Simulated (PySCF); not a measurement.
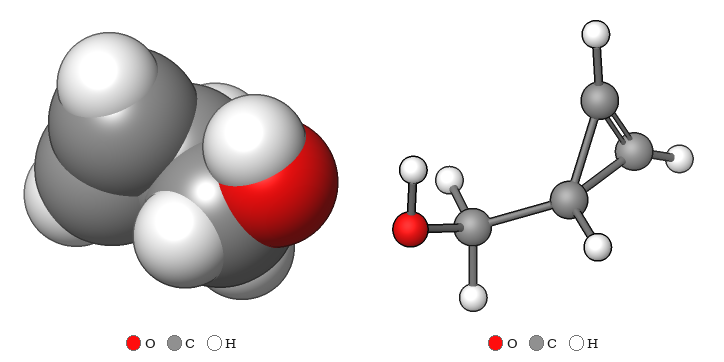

Two views of one molecule.

What does the picture show?

The molecule is C4H6O. SMILES: `OCC1C=C1`. Independent rings (smallest set): 1 of 3 members. Among its groups: alcohol, alkene. The point group is C1. Coordination, clear cases only: 1 O bent; 1 C tetrahedral.

More results for the same structure follow; atom numbers are the same in all pictures, views and colours differ. The computed structure is the end point of a PBE0-D3(BJ)/def2-SVP optimisation. No frequency run is at hand to confirm it as a minimum.

**Polarisability**

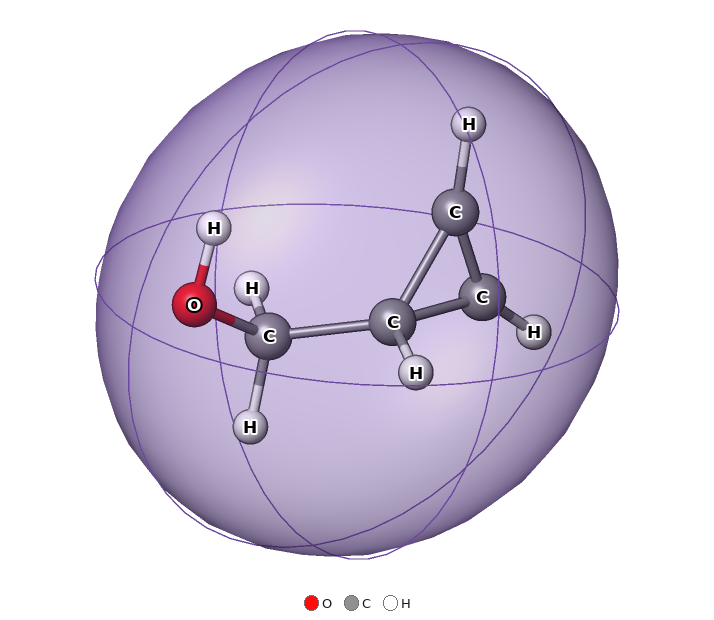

The ellipsoid shows the static dipole polarisability: its half-axes are proportional to the principal values. No frequency run is at hand to confirm it as a minimum. Method: CAM-B3LYP/def2-SVPD in chloroform (IEF-PCM) (PySCF 2.14.0).

**How large and how anisotropic is the polarisability?**

Principal values 51.9, 63.8, 67.5 bohr³; mean 61.1 bohr³ (9.05 Å³); anisotropy 14.1 bohr³, so the longest axis is 1.30 times the shortest.

**Excitation**

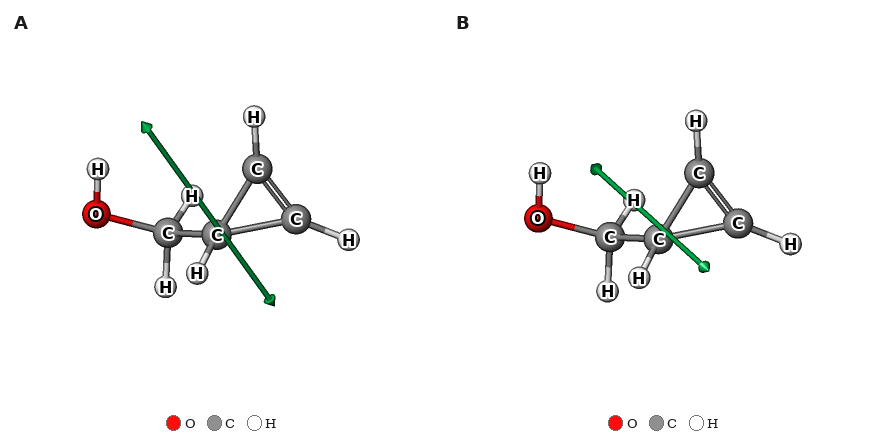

The double arrows show the directions of two transition dipoles from the ground state (lengths mean nothing). No frequency run is at hand to confirm it as a minimum. Method: TDDFT CAM-B3LYP/def2-SVPD, vertical, gas phase, core orbitals frozen in the response (PySCF 2.14.0).

**One belongs to singlet state 1 and one to singlet state 5. Which is which?**

A: state 1, 6.11 eV (203 nm), oscillator strength 0.038, mainly HOMO → LUMO (weight 0.86).
B: state 5, 7.44 eV (167 nm), oscillator strength 0.027, of mixed character, with the largest part HOMO → LUMO+2 (weight 0.21).

**Quadrupole coupling**

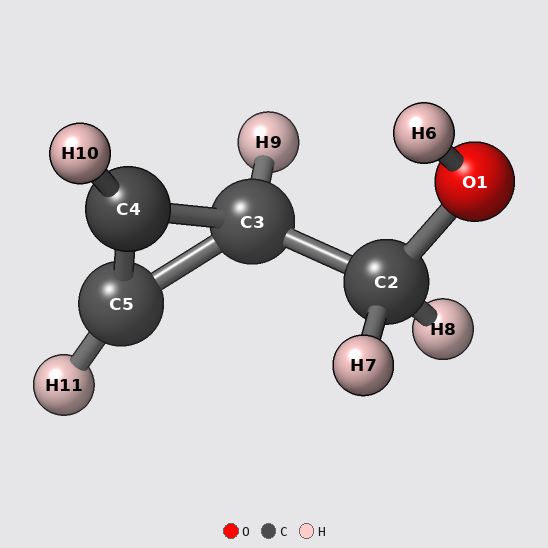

No frequency run is at hand to confirm it as a minimum. Electric field gradients from the ground-state density, PBE0/pcSseg-1 in chloroform (IEF-PCM) (PySCF 2.14.0), non-relativistic apart from any core potentials.

Give the largest field-gradient component, the quadrupole coupling constant and the asymmetry for 17O at O1 (Q = −25.6 mb).

| atom | V_zz (a.u.) | e²qQ/h (MHz) | η |
| --- | --- | --- | --- |
| O1 | −1.912 | 11.50 | 0.92 |

Wall times with 11 atoms in the input: PBE0/pcSseg-1 NMR shielding, 16 s; TDDFT CAM-B3LYP/def2-SVPD (2 runs), 22 to 26 s each; PBE0-D3(BJ)/def2-SVP geometry optimisation, 67 s. They ran on one thread of Intel Xeon at 2.7 GHz. The times give a sense of scale, and aren't a controlled comparison. The hosts were shared with other jobs, which can slow a run.
